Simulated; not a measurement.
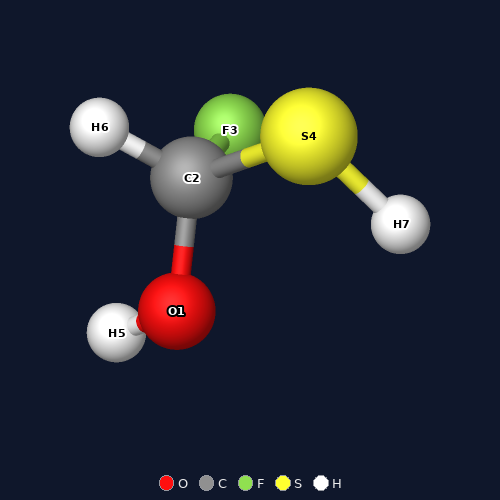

The system is CH₃FOS (SMILES OC(F)S) with the probe F-; the picture shows it without the atoms that are moved over the map. The probe is moved over a plane parallel to the molecule's main plane, 3.68 Å above it. First axis: x of the probe's F atom. Second axis: y of the probe's F atom. Nothing is relaxed (molecule and probe rigid). The scan uses a 19 × 19 grid. Points are written as (first, second). All energies are given in kJ/mol relative to the lowest grid point. Theory: RHF/def2-SVPD.

Range: x of the probe's F atom from −2.97 to 2.97 Å; y of the probe's F atom from −2.97 to 2.97 Å.

> What will the energy surface look like?

The lowest grid point is at (1.65 Å, 0.33 Å) [nearest 1 H at 2.31 Å]. No other kind of well shows on this grid. The highest grid point, (−0.99 Å, −2.97 Å), lies 54.1 kJ/mol above the lowest. Fitted over the points near the minimum, the curvatures are about 0.24 and 0.29 eV/Å² along the soft and the stiff direction.

```csv
"y of the probe's F atom ↓, x of the probe's F atom →",−2.97,−2.31,−1.65,−0.99,−0.33,0.33,0.99,1.65,2.31,2.97
2.97,37.8,39.6,41.6,42.8,42.4,40.2,37.6,35.8,35.5,36.6
2.31,37.2,39.2,41.2,41.7,39.5,34.8,29.8,27.0,27.6,30.4
1.65,37.2,39.1,40.8,40.1,35.4,27.1,18.9,15.2,17.2,22.8
0.99,38.1,39.8,40.8,38.6,31.2,19.4,8.2,3.8,7.7,16.1
0.33,39.9,41.5,41.8,38.5,29.8,16.7,4.5,0.0,4.7,14.0
−0.33,42.6,44.1,44.3,41.0,33.0,21.6,11.2,7.3,10.7,18.1
−0.99,45.4,47.1,47.6,45.3,39.5,31.4,24.0,20.7,22.0,26.3
−1.65,47.9,49.8,50.8,49.7,46.2,41.1,36.4,33.6,33.4,35.0
−2.31,49.6,51.5,52.8,52.7,51.0,48.2,45.1,43.0,42.0,42.0
−2.97,50.5,52.3,53.7,54.1,53.5,52.0,50.2,48.6,47.4,46.7
```

The table holds every second grid line.

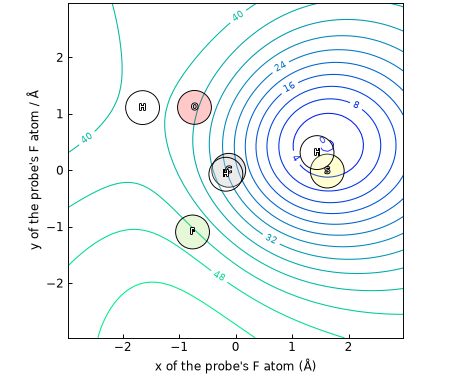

The picture shows contour lines labelled in kJ/mol, labelled circles for the molecule's atoms, projected on the plane. Between grid points the surface is interpolated.

Each point was launched as `dft run input.yaml --threads 1 --pin off --max-ram 2560MiB --backend cpu --events-out ev --progress --plain --runs-dir out`. The whole map (361 points run) took 40 min on 1 thread of Arm Neoverse N1 (shared host).
